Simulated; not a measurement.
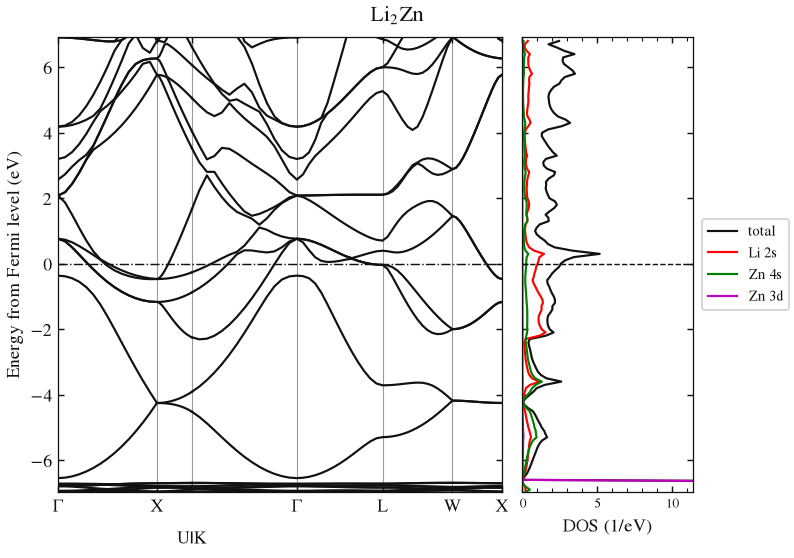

Band structure and density of states of Li₂Zn, space group Fd-3m (No. 227), 6 atoms in the cell. DFT PBE, scalar-relativistic, plane waves, PAW, no spin polarisation, 10×10×10 k mesh, 420 eV cutoff, Gaussian smearing of 0.1 eV. Energies are counted from the Fermi level. The partial curves are projected on Löwdin-orthogonalised atomic shells; they sum to less than the total at higher energies, where shells without a projector contribute.

A metal: 4 bands cross the Fermi level along this path. At X the nearest levels lie 0.47 eV below and 5.77 eV above the Fermi level. The density of states at the Fermi level isn't well fixed here: it changes fast, and within 0.3 eV it runs from 2 to 5.2 per eV and cell.

The structure is an invented one, so it need not be a known or stable phase.

Run time: the PBE single point behind this (6 atoms in its input) took 61 s of wall time on one thread of Arm Neoverse V2, with a peak memory of 0.43 GiB. The host was shared, so the time is rough. The program was a development build.
